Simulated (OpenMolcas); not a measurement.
**SiNH5 (SMILES [SiH3]N), step by step**

Wanted: a series of 9 runs (UHF/def2-TZVP, CASSCF(2,2)/def2-TZVP, CASPT2(2,2)/def2-TZVP, CASPT2[IPEA 0](2,2)/def2-TZVP, SC-NEVPT2(2,2)/def2-TZVP, PC-NEVPT2(2,2)/def2-TZVP, MC-PDFT[tPBE](2,2)/def2-TZVP, MC-PDFT[ftPBE](2,2)/def2-TZVP, and more) of SiNH5. 

Program for the calculation: OpenMolcas 26.06.

## (1) The structure to begin with

SiNH5 has 7 atoms, charge 0, and is taken as a singlet. SMILES: `[SiH3]N`. The N2–H6 distance was set to 1.813 Å, away from the relaxed value. At this shape a bond of the SMILES string is far longer than usual.

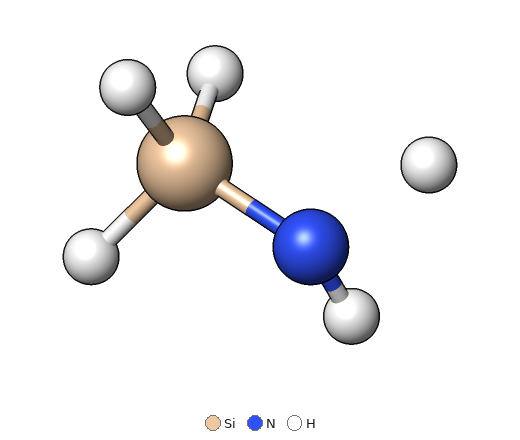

The structure, seen from a chosen angle (silicon light orange, nitrogen blue, hydrogen white).

## (2) The energy at UHF/def2-TZVP (run 1)

File mol.xyz:

```xyz
7

Si    -0.236860    -1.004374    -0.756922
N      0.787910    -0.363004     0.466708
H      0.157830    -2.418004    -0.987902
H     -1.637020    -0.928764    -0.265632
H     -0.191780    -0.308944    -2.078542
H      0.391580     1.238230     1.219480
H      1.785250    -0.485164     0.395358
```

File step1.input:

```
&GATEWAY
BasLib
$CurrDir
Coord
mol.xyz
Basis
def2-TZVP
Group
NoSym
&SEWARD
&SCF
UHF
Scramble
0.25
PrOrbitals
1 1
```

The basis set def2-TZVP is read from a file made from the Basis Set Exchange's data (not shown).

Command:

```console
export MOLCAS_MEM=1860
pymolcas step1.input > step1.log
```

Output, cut to the lines that bear on the results:

```text
--- Start Module: gateway ---
[...]
--- Stop Module: gateway /rc=_RC_ALL_IS_WELL_ ---
--- Start Module: seward ---
[...]
      Basis functions           98
--- Stop Module: seward /rc=_RC_ALL_IS_WELL_ ---
[...]
--- Start Module: scf ---
[...]
       Convergence after  34 Iterations
[...]
::    Total SCF energy                               -346.2104489992
[...]
      Total spin, S                                     0.4890981869
[...]
      Total electronic charge=   26.000000
      Total            charge=   -0.000000
[...]
      Dipole Moment (debye):
      Origin of the operator (angstrom)=    0.1046   -0.7679   -0.3482
                   X=  9.9810E-01               Y= -2.3426E-02               Z= -5.0454E-01           Total=  1.1186E+00
      Quadrupole Moment (debye*angstrom):
[...]
--- Stop Module: scf /rc=_RC_ALL_IS_WELL_ ---
[...]
```

It took 14 s on 1 thread of Intel Xeon 6975P-C (Granite Rapids), shared host; peak memory 0.55 GiB.

## (3) A single-point energy at CASSCF(2,2)/def2-TZVP (run 2)

mol.xyz is that of step 2.

File step2.input:

```
&gateway
 baslib=$CurrDir
 coord=mol.xyz
 basis=def2-TZVP
 group=NoSym

&seward

&rasscf
 fileorb=$CurrDir/step1.UnaOrb
 spin=1
 nactel=2 0 0
 inactive=12
 ras2=2
 orblisting=Nothing
 orbappear=Compact
```

The basis set def2-TZVP is read from a file made from the Basis Set Exchange's data (not shown).

Command:

```console
export MOLCAS_MEM=1860
pymolcas step2.input > step2.log
```

Output, cut to the lines that bear on the results:

```text
--- Start Module: gateway ---
[...]
--- Stop Module: gateway /rc=_RC_ALL_IS_WELL_ ---
--- Start Module: seward ---
[...]
      Basis functions           98
--- Stop Module: seward /rc=_RC_ALL_IS_WELL_ ---
[...]
--- Start Module: rasscf ---
[...]
      Number of active orbitals                  2
[...]
      Spin quantum number                      0.0
[...]
      Active orbitals                            2
[...]
      Number of CSFs                             3
[...]
      Number of root(s) required                 1
[...]
      Convergence after 14 iterations
[...]
      printout of CI-coefficients larger than  0.05 for root  1
      energy=    -346.239353
      conf/sym  11     Coeff  Weight
             1  20  -0.94428 0.89167
             3  02   0.32914 0.10833
      Natural orbitals and occupation numbers for root  1
      sym 1:   1.783338   0.216662
      ************************************************************************************************************************
      *                                                    Final results                                                     *
[...]
::    RASSCF root number  1 Total energy:   -346.23935259
[...]
      Total electronic charge=   26.000000
      Total            charge=   -0.000000
[...]
      Dipole Moment (debye):
      Origin of the operator (angstrom)=    0.1046   -0.7679   -0.3482
                   X=  9.2731E-01               Y=  4.4676E-01               Z= -1.8665E-01           Total=  1.0461E+00
      Quadrupole Moment (debye*angstrom):
[...]
--- Stop Module: rasscf /rc=_RC_ALL_IS_WELL_ ---
[...]
```

Wall time 9.3 s (1 thread of Intel Xeon 6975P-C (Granite Rapids), shared host); peak memory 0.55 GiB.

Runs 3 to 8 aren't shown in full; the table further down has their settings and results.

## (4) The energy at MRCI(2,2)/def2-TZVP (run 9)

mol.xyz is that of step 3.

File step9.input:

```
* H5NSi MRCI
>>> EXPORT MOLCAS_PRINT=2

&GATEWAY
 BasLib = $CurrDir
 Coord = mol.xyz
 Basis = def2-TZVP
 Group = NoSym

&SEWARD

&RASSCF
 FileOrb = $CurrDir/step2.RasOrb
 Spin = 1
 Nactel = 2 0 0
 Inactive = 12
 Ras2 = 2
 OrbListing = Nothing
 OrbAppear = Compact

&MOTRA
 LumOrb
 Frozen = 6

&GUGA
 Electrons = 14
 Spin = 1
 Inactive = 6
 Active = 2
 CIAll = 1

&MRCI
 SDCI
```

The basis set def2-TZVP is read from a file made from the Basis Set Exchange's data (not shown).

Command:

```console
export MOLCAS_MEM=1860
pymolcas step9.input > step9.log
```

Output, cut to the lines that bear on the results:

```text
--- Start Module: gateway ---
[...]
--- Stop Module: gateway /rc=_RC_ALL_IS_WELL_ ---
[...]
      Basis functions           98
[...]
      Number of active orbitals                  2
[...]
      Spin quantum number                      0.0
[...]
      Active orbitals                            2
[...]
      Number of CSFs                             3
[...]
      Number of root(s) required                 1
[...]
      Convergence after  4 iterations
[...]
      printout of CI-coefficients larger than  0.05 for root  1
      energy=    -346.239353
      conf/sym  11     Coeff  Weight
             1  20  -0.94428 0.89167
             3  02   0.32914 0.10833
      Natural orbitals and occupation numbers for root  1
      sym 1:   1.783338   0.216662
      ************************************************************************************************************************
      *                                                    Final results                                                     *
[...]
::    RASSCF root number  1 Total energy:   -346.23935259
[...]
      Dipole Moment (debye):
      Origin of the operator (angstrom)=    0.1046   -0.7679   -0.3482
                   X=  9.2731E-01               Y=  4.4678E-01               Z= -1.8664E-01           Total=  1.0461E+00
      Quadrupole Moment (debye*angstrom):
[...]
      *** WARNING: Default frozen orbitals is overwritten by user input.
      *** Default values:   3
[...]
--- Start Module: guga ---
[...]
--- Stop Module: guga /rc=_RC_ALL_IS_WELL_ ---
--- Start Module: mrci ---
[...]
       (But an ACPF correction will be computed)
       USE THE DEFAULT ACPF G-VALUE GFAC=  0.14285714285714285
[...]
                      CI ENERGY:  -346.55198939
[...]
                ACPF CORRECTION:    -0.02967006
[...]
      Total electronic charge=   26.000000
      Total            charge=    0.000000
[...]
     ACPF CORRECTION:     -0.02967006
[...]
  CI State   1     Total energy:   -346.55198939     QDav:     -0.03517137     QACPF:     -0.02967006
[...]
--- Stop Module: mrci /rc=_RC_ALL_IS_WELL_ ---
[...]
```

It took 19 s on 1 thread of Intel Xeon 6975P-C (Granite Rapids), shared host; peak memory 0.55 GiB.

## (5) Overview of the runs

```tsv
run	level	scramble	active rule	energy (Eh)	dipole moment (D) of the reference	wall time
1	UHF/def2-TZVP	0.25	–	-346.210449	1.12	14 s
2	CASSCF(2,2)/def2-TZVP	–	uhf natural orbitals	-346.239353	1.05	9.3 s
3	CASPT2(2,2)/def2-TZVP	–	uhf natural orbitals	-346.547574	1.05	6.6 s
4	CASPT2[IPEA 0](2,2)/def2-TZVP	–	uhf natural orbitals	-346.549798	1.05	6.6 s
5	SC-NEVPT2(2,2)/def2-TZVP	–	uhf natural orbitals	-346.545373	1.05	6.3 s
6	PC-NEVPT2(2,2)/def2-TZVP	–	uhf natural orbitals	-346.545504	1.05	6.3 s
7	MC-PDFT[tPBE](2,2)/def2-TZVP	–	uhf natural orbitals	-346.907091	1.05	6.6 s
8	MC-PDFT[ftPBE](2,2)/def2-TZVP	–	uhf natural orbitals	-347.000208	1.05	6.6 s
9	MRCI(2,2)/def2-TZVP	–	uhf natural orbitals	-346.551989	1.05	19 s
```

## (6) Results

| quantity | value |
| --- | --- |
| run 9, MRCI(2,2)/def2-TZVP: total energy | -346.55199 Eh |
| run 9, MRCI(2,2)/def2-TZVP: dipole moment (CASSCF density) | 1.05 D |

What this shows: Below the UHF energy at the same shape and in the same basis (def2-TZVP): CASSCF(2,2) -28.9 mEh; CASPT2(2,2) -337.1 mEh; CASPT2[IPEA 0](2,2) -339.3 mEh; SC-NEVPT2(2,2) -334.9 mEh; PC-NEVPT2(2,2) -335.1 mEh; MRCI(2,2) -341.5 mEh. Active-space methods hold only the correlation inside their space unless a perturbation or CI step follows. Spin contamination of the reference: run 1 ⟨S²⟩ = 0.73. Where it is this large, the reference is a mixture of spin states, and values that rest on it are in doubt. All runs together took 80 s, the longest 19 s.
